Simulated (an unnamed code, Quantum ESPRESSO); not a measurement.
# Evanescent states of MgTe, zinc blende type, lattice constant set to 6.539 Å, part 4 of 4

How good a tunnel barrier is MgTe, zinc blende type, lattice constant set to 6.539 Å?

Quantum ESPRESSO 7.5; plane-wave DFT, LDA, GBRV ultrasoft pseudopotentials; cross-check by the unnamed code with PAW datasets.

So far. Step 2 (Ground state): The run needed 10 iterations to bring the estimated error under 1e-09 Ry.

The structure was built from a prototype and need not be the compound's stable phase.

## 6. Cross-check with the unnamed code

As a check, the same structure is run in the unnamed code.

Level of this step: plane-wave DFT, LDA, unnamed-code PAW (unnamed code).

input.yaml reads:

```yaml
crystal:
  lattice:
    - [4.6237712422, 0.0, 0.0]
    - [0.0, 4.6237712422, 0.0]
    - [0.0, 0.0, 6.539]
  atoms:
    - { symbol: Mg, position: [0.0, 0.0, 0.0] }
    - { symbol: Te, position: [0.5, 0.0, 0.25] }
    - { symbol: Mg, position: [0.5, 0.5, 0.5] }
    - { symbol: Te, position: [0.0, 0.5, 0.75] }
kpoints:
  mp_grid: { grid: [6, 6, 4] }
hamiltonian:
  xc: lda
scf:
  occupations: { method: fixed }
  convergence: { dr2_threshold: 1.0e-09 }
output:
  transmission:
    leads: [[0, 0]]
    kpoints: [[0, 0], [0.5, 0], [0.5, 0.5], [0.25, 0]]
    e_range: [-2.04, 4.93]
    de: 0.17
```

Launch:

```bash
$ dft run input.yaml --threads 2 --pin off --max-ram 4096MiB --backend cpu --events-out ev --progress --plain --runs-dir out
```

Numbers of over 12 decimals in the logs are rounded to 6 here.

What it wrote:

```text
Engine: dft, aarch64-unknown-linux-gnu
Pseudopotentials: kind: paw
Pseudopotential: Mg, paw, valence charge 10, recommended cutoff 420 eV (normal), Mg.paw
Pseudopotential: Te, paw, valence charge 16, recommended cutoff 420 eV (normal), Te.paw
Functional definition: SPW92
  exchange = slater_x
  correlation = pw_c
Crystal: 4 atoms, lattice volume = 139.799 Å³
Basis set: ecut = 420 eV, 2725 PW (Γ)
Bands: 32, of which v1, the nominal top of the filled ones, is band 26 counted from 1 (25 counted from 0)
Symmetry: 16 space group operations
Space group: F-43m (ITA 216), of the structure as read, at distance tolerance 5.2e-5 Å
k-points: 30 of 144 (time reversal used)
Non-local potential: Mg, projectors of the file, l = 0: 3, l = 1: 2, l = 2: 1
Non-local potential: Te, projectors of the file, l = 0: 2, l = 1: 2, l = 2: 2, l = 3: 2
PAW form: soft (Blöchl's): semilocal exchange-correlation on the pseudo side does not see the compensation charge
PAW frozen core: Mg, regenerated for the run's functional, and the local potential with it (the file was generated under x = pbe(κ = 0.804, μ = 0.219515), c = pbe(β = 0.066725))
PAW frozen core: Te, regenerated for the run's functional, and the local potential with it (the file was generated under x = pbe(κ = 0.804, μ = 0.219515), c = pbe(β = 0.066725))
PAW one-centre angular grid: Mg, 110 points (default); XC on 64 Gauss nodes
PAW one-centre angular grid: Te, 590 points (default); XC on 64 Gauss nodes
Initial density: superposition of atomic densities (neutral atoms: chi_scale 0, normalization atom), corrected by the library's trained network
Initial wavefunctions: pseudopotential atomic-orbital guess
Functional: x = slater, c = lda
SCF iter   1: F=—  HF=-17460.895313 eV  |F-HF|=—  |Δ(HF+E_count)|=         —  Δρ=4.89e-3  dr2=1.34e-2  ethr=1.77e-3  ⟨swp⟩=5.0  Hψ=3442  notcnv=0  defer=116
preconditioner: auto → Resta (q_TF=auto, 2.314 Å⁻¹)  ε∞=3.2  [insulator: Δε(μ)=2.033 eV  Ē_g=8.378 eV  n_scr=28 (ndim 8)  ℏωp=12.6 eV  f_vac=0.125  ε∞_Penn≈3.2]
SCF iter   2: F=—  HF=-17460.886779 eV  |F-HF|=—  |Δ(HF+E_count)|=   8.53e-3  Δρ=2.11e-3  dr2=3.20e-3  ethr=2.59e-5  ⟨swp⟩=2.0  Hψ=2040  notcnv=0  defer=120
SCF iter   3: F=—  HF=-17460.886268 eV  |F-HF|=—  |Δ(HF+E_count)|=   5.10e-4  Δρ=5.52e-4  dr2=3.49e-4  ethr=6.15e-6  ⟨swp⟩=2.0  Hψ=1685  notcnv=0  defer=120
SCF iter   4: F=—  HF=-17460.886297 eV  |F-HF|=—  |Δ(HF+E_count)|=   2.87e-5  Δρ=5.96e-5  dr2=9.26e-6  ethr=6.71e-7  ⟨swp⟩=1.0  Hψ=903  notcnv=0  defer=89
SCF iter   5: F=—  HF=-17460.886294 eV  |F-HF|=—  |Δ(HF+E_count)|=   3.17e-6  Δρ=2.61e-5  dr2=9.40e-7  ethr=1.78e-8  ⟨swp⟩=3.0  Hψ=1619  notcnv=0  defer=64
SCF iter   6: F=—  HF=-17460.886295 eV  |F-HF|=—  |Δ(HF+E_count)|=   1.66e-6  Δρ=5.65e-6  dr2=9.39e-8  ethr=1.81e-9  ⟨swp⟩=2.0  Hψ=1046  notcnv=0  defer=57
SCF iter   7: F=—  HF=-17460.886295 eV  |F-HF|=—  |Δ(HF+E_count)|=   4.86e-8  Δρ=1.20e-6  dr2=3.68e-9  ethr=1.81e-10  ⟨swp⟩=2.0  Hψ=1081  notcnv=0  defer=57
SCF iter   8: F=-17460.886295 eV  HF=-17460.886295 eV  |F-HF|=2.18e-11  |Δ(HF+E_count)|=  2.22e-10  Δρ=1.75e-7  dr2=4.89e-11  ethr=1.92e-12  ⟨swp⟩=10.4  Hψ=4446  notcnv=0
SCF 1 converged in 8 iterations: F = -17460.886295 eV  dr2 = 4.89e-11
  greatest PAW one-centre occupation: 1.000 electrons in one spin orbital (limit 2), on the Mg atom at site 2 (counted from 0), in its partial waves of l = 0
transmission: 10 of 40 steps passed
transmission: 20 of 40 steps passed
transmission: 30 of 40 steps passed
transmission: 40 of 40 steps passed
SCF converged after 8 iterations
Free energy (F): -17460.886295 eV
Harris-Foulkes:  -17460.886295 eV  (|F-HF|=2.18e-11)
Internal energy: -17460.886295 eV  (E = F + TS)
E sigma→0 (E₀):  -17460.886295 eV
Fermi energy:    3.727179 eV
--- Per-component energies (eV) ---
  E_band       = -1362.653358
  E_kinetic    = 514.272799
  E_local      = -6714.107915  (includes V_loc(G=0)·N_el)
  E_nonlocal   = -415.608199
  E_hartree    = 3181.324681
  E_xc         = -304.087546
  E_vxc        = -283.121565  (∫ρ·V_xc dr)
  E_paw        = -9564.911773  (= ΣΔE_a)
  E_vpaw       = -826.737781  (= ΣTr[D̂ρ^β])
  E_aug_tail   = -0.000371  (compensation charges beyond the density's cutoff)
  E_ewald      = -4159.426251
  E_core_change = 1.658281  (= ΣΔE_core)
  E_smearing   = -0.000000  (= −TS)
  E_closure    = 0.000000  (closes the sum)
  Σ components = -17460.886295   (vs F -17460.886295, Δ=0.00e0)
--- Band table (eV; the first three rows and the last of 30) ---
  k-point 0: bands = [... 22 lower, 2.5984, 3.7271, 3.7272, 3.7272, 5.7619, 6.4916, 7.1370, 9.0817, ... 2 higher]
  k-point 1: bands = [... 22 lower, 2.7293, 2.9248, 3.5138, 3.5138, 6.7235, 6.8123, 7.3326, 8.5201, ... 2 higher]
  k-point 2: bands = [... 22 lower, 3.0830, 3.0830, 3.0830, 3.0830, 7.5537, 7.5537, 7.6994, 7.6994, ... 2 higher]
  k-point 29: bands = [... 22 lower, 1.9317, 1.9317, 2.3420, 2.3420, 8.1848, 8.1848, 9.0931, 9.0931, ... 2 higher]
--- Transmission ---
  basis      : 185 plane waves across, 10 finite elements along
  points     : 4, as listed
  energies   : 42 from -2.040000 to 4.930000 eV about the Fermi level, 0.170000 eV apart; the leads are filled to 1.017348 eV, and channels, transmission and decay are at 1.020000 eV
  crystal 0  : Te2Mg2, at the sites [0, 0], period 6.5390 Å: whole cells are its period
    offset         : up to 0.0000 Å between an atom of the period and one for which it stands
    channels       : 0.000000e0 a spin
    conductance    : none, the energies end too early or step too widely for 300 K: set another output.transmission.e_range or a lower de, or, where they end at an eighth of basis.ecutwfc, a higher one
    slowest decay  : 0.1471 /Å at (0.0000, 0.0000)
```

Elapsed: 68 s, on 2 threads of Arm Neoverse N1, shared host; peak memory 0.62 GiB; 2.2 min of CPU time.

Numbers from this step:

- free energy: -17460.8863 eV
- gap by band count: 2.035 eV
- symmetry operations: 16
- slowest decay at the grid energy nearest mid-gap: 0.1471 Å⁻¹
- peak of the smallest κ at the zone centre: 0.1471 Å⁻¹
- peak of the smallest κ at (1/2, 0): 0.2573 Å⁻¹
- peak of the smallest κ at (1/2, 1/2): 0.3333 Å⁻¹
- peak of the smallest κ at (1/4, 0): 0.2763 Å⁻¹
- valence top, on the run's zero: 3.727 eV

K across = (0, 0) in the cell's reciprocal vectors; values within 0.0025 1/Å of each other count once, columns are sorted by size at each energy, a dash where no further value was kept. Table of Im kz of the slowest decaying states by energy, zero at the highest filled level of the SCF mesh:

| energy (eV) | decay 1 (Å⁻¹) | decay 2 (Å⁻¹) | decay 3 (Å⁻¹) |
| --- | --- | --- | --- |
| -2.04 | 0.594 | 0.819 | 1.21 |
| -1.70 | 0.478 | 0.790 | 1.17 |
| -1.19 | 0.162 | 0.745 | 1.12 |
| -0.85 | 0.715 | 1.07 | - |
| -0.34 | 0.666 | 1.01 | 1.47 |
| 0.00 | 0.00265 | 0.631 | 0.965 |
| 0.34 | 0.113 | 0.263 | 0.594 |
| 0.85 | 0.146 | 0.372 | 0.534 |
| 1.19 | 0.144 | 0.410 | 0.488 |
| 1.70 | 0.107 | 0.407 | 0.440 |
| 2.04 | 0.340 | 0.449 | 0.616 |
| 2.55 | 0.189 | 0.448 | 0.489 |
| 2.89 | 0.381 | 0.439 | 1.18 |
| 3.23 | 0.225 | 0.424 | 1.15 |
| 3.74 | 0.390 | 1.10 | 1.18 |
| 4.08 | 0.0949 | 0.358 | 1.06 |
| 4.59 | 0.159 | 0.289 | 1.00 |
| 4.93 | 0.170 | 0.222 | 0.967 |

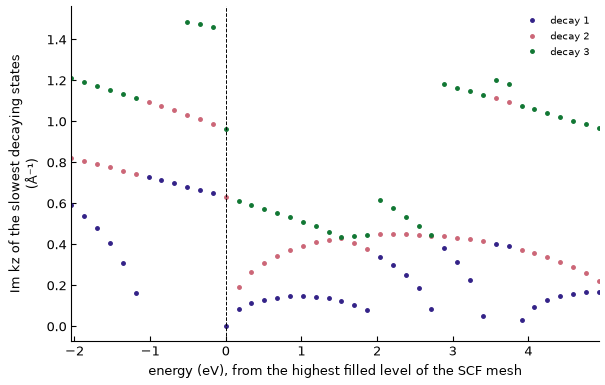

Im kz of the slowest decaying states against energy.

K across = (0, 0) in the cell's reciprocal vectors. Table of Re kz of states that move upwards by energy, zero at the highest filled level of the SCF mesh:

| energy (eV) | channel 1 (Å⁻¹) | channel 2 (Å⁻¹) | channel 3 (Å⁻¹) |
| --- | --- | --- | --- |
| -2.04 | 0.443 | - | - |
| -1.53 | -0.395 | - | - |
| -1.02 | -0.286 | 0.219 | 0.219 |
| -0.51 | -0.407 | -0.407 | -0.178 |
| 0.00 | - | - | - |
| 0.17 | - | - | - |
| 0.68 | - | - | - |
| 1.19 | - | - | - |
| 1.70 | - | - | - |
| 2.21 | 0.0875 | - | - |
| 2.72 | 0.192 | - | - |
| 3.40 | 0.313 | 0.348 | - |
| 3.91 | 0.420 | - | - |
| 4.42 | -0.339 | - | - |
| 4.93 | -0.202 | - | - |

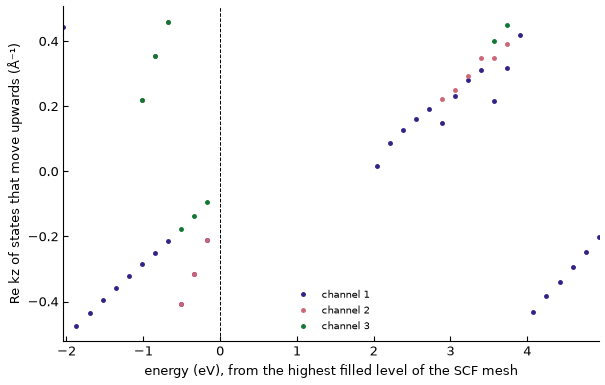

Re kz of states that move upwards, plotted against energy.

K across = (1/2, 0) in the cell's reciprocal vectors; values within 0.0025 1/Å of each other count once, columns are sorted by size at each energy, a dash where no further value was kept. Im kz of the slowest decaying states against energy, zero at the highest filled level of the SCF mesh:

```
energy (eV)  decay 1 (Å⁻¹)  decay 2 (Å⁻¹)  decay 3 (Å⁻¹)
      -2.04          0.136           1.01           1.19
      -1.70          0.105          0.943           1.16
      -1.19          0.822           1.10              -
      -0.85          0.704           1.07              -
      -0.34         0.0727          0.380           1.01
       0.00          0.174          0.616          0.973
       0.34          0.219          0.675          0.934
       0.85          0.251          0.703          0.873
       1.19          0.257          0.703          0.831
       1.70          0.248          0.688          0.765
       2.04          0.228          0.671          0.719
       2.55          0.169          0.636          0.645
       2.89         0.0797          0.592          0.607
       3.23          0.534          0.573           1.37
       3.74          0.431          0.513           1.32
       4.08          0.339          0.465           1.29
       4.59          0.185          0.374           1.23
       4.93          0.126          0.294           1.19
```

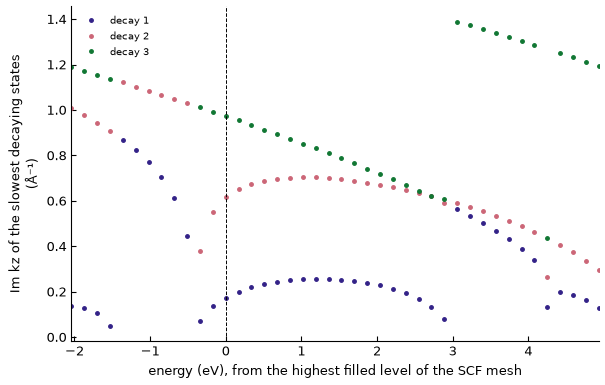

Im kz of the slowest decaying states, plotted against energy.

K across = (1/2, 1/2) in the cell's reciprocal vectors; values within 0.0025 1/Å of each other count once, columns are sorted by size at each energy, a dash where no further value was kept. The Im kz of the slowest decaying states by energy, zero at the highest filled level of the SCF mesh:

```csv
energy (eV),decay 1 (Å⁻¹),decay 2 (Å⁻¹),decay 3 (Å⁻¹)
-2.04,0.142,0.437,-
-1.53,0.230,-,-
-1.02,0.124,0.172,-
-0.51,0.260,0.315,-
0.00,0.311,0.348,-
0.17,0.320,0.351,-
0.68,0.333,0.344,-
1.19,0.319,0.328,1.48
1.70,0.276,0.309,1.44
2.21,0.208,0.273,1.39
2.72,0.0609,0.217,1.35
3.40,0.0270,1.29,-
3.91,1.24,1.48,-
4.42,1.19,1.44,-
4.93,0.0848,1.14,1.40
```

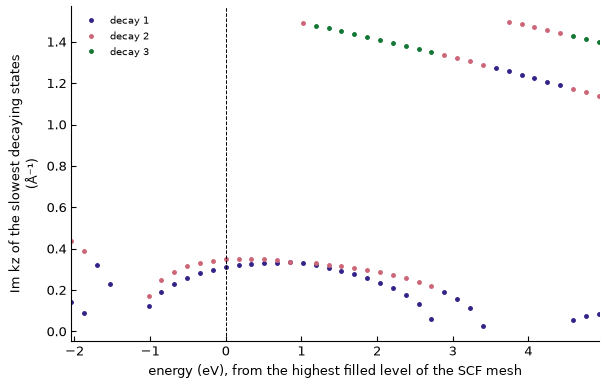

Im kz of the slowest decaying states against energy.

K across = (1/4, 0) in the cell's reciprocal vectors; values within 0.0025 1/Å of each other count once, columns are sorted by size at each energy, a dash where no further value was kept. Im kz of the slowest decaying states against energy, zero at the highest filled level of the SCF mesh:

```csv
energy (eV),decay 1 (Å⁻¹),decay 2 (Å⁻¹),decay 3 (Å⁻¹)
-2.040,0.131,0.697,1.02
-1.530,0.535,0.961,1.32
-1.020,0.125,0.236,0.903
-0.510,0.0617,0.844,1.21
0.000,0.147,0.164,0.782
0.510,0.235,0.410,0.719
1.020,0.269,0.512,0.651
1.530,0.276,0.578,0.928
2.040,0.260,0.495,0.635
2.550,0.216,0.394,0.699
3.060,0.102,0.245,0.658
3.570,0.120,0.607,0.710
4.080,0.139,0.159,0.546
4.420,0.148,0.489,0.497
```

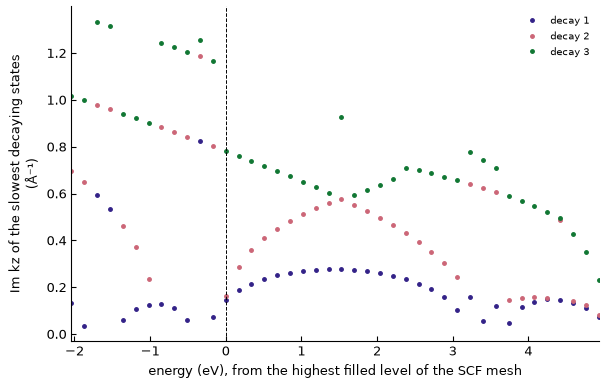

Im kz of the slowest decaying states, plotted against energy.

## 7. Worked from the printed numbers

T falls as exp(−2κd). With κ = 0.147 1/Å, 10 Å of barrier pass exp(−2 × 0.147 × 10) = 0.053 of that channel, interfaces aside.

## 8. Outcome

```
gap on the SCF mesh                                                  : 2.04 eV
smallest κ at mid-gap among the four k points, at the zone centre    : 0.147 Å⁻¹
peak of the smallest κ in the stop band at the zone centre           : 0.147 Å⁻¹
peak of the smallest κ in the stop band at (1/2, 0)                  : 0.255 Å⁻¹
peak of the smallest κ in the stop band at (1/2, 1/2)                : 0.330 Å⁻¹
peak of the smallest κ in the stop band at (1/4, 0)                  : 0.275 Å⁻¹
energy of the peak at the zone centre, over the highest filled level : 1.02 eV
peak at the zone centre by unnamed                                   : 0.147 Å⁻¹
```

With a gap of 2.04 eV on the mesh, the smallest κ at mid-gap among the four k points, at the zone centre is 0.147 Å⁻¹ (LDA, GBRV ultrasoft). For a barrier with the Fermi level at mid-gap the slowest state found, at the zone centre, loses a factor of ten in probability every 7.8 Å or so. Stop bands away from the zone centre are mostly wider than the gap, so their peaks can lie above the conduction bottom. At the zone centre pwcond's peak is 0.147 and the unnamed code's 0.147 1/Å, 0 % apart. The cell is the a/√2 one, turned by 45°, with two primitive cells, so X along [001] folds onto kz = 0. A semilocal gap is too small, often by a third to a half and by more in narrow-gap crystals, so real barriers decay faster. Spin-orbit coupling is left out; depending on the atoms that carry the levels of interest, it can split and shift them by tens to hundreds of meV.

[Logs are printed without paths, hosts, clocks, repeated set-up lines and the standing remarks that a program may print on its own settings, such as how far it seeks lower states.]

[Hosts, paths, dates, database ids (printed as entryN), source tags and the programs' standing remarks are cut or masked in the printed files.]

[Maps of the electrostatic potential energy from the unnamed code leave out the sawtooth potential of an applied field or a dipole correction, so their vacuum need not be flat; planar profiles and work functions include it.]
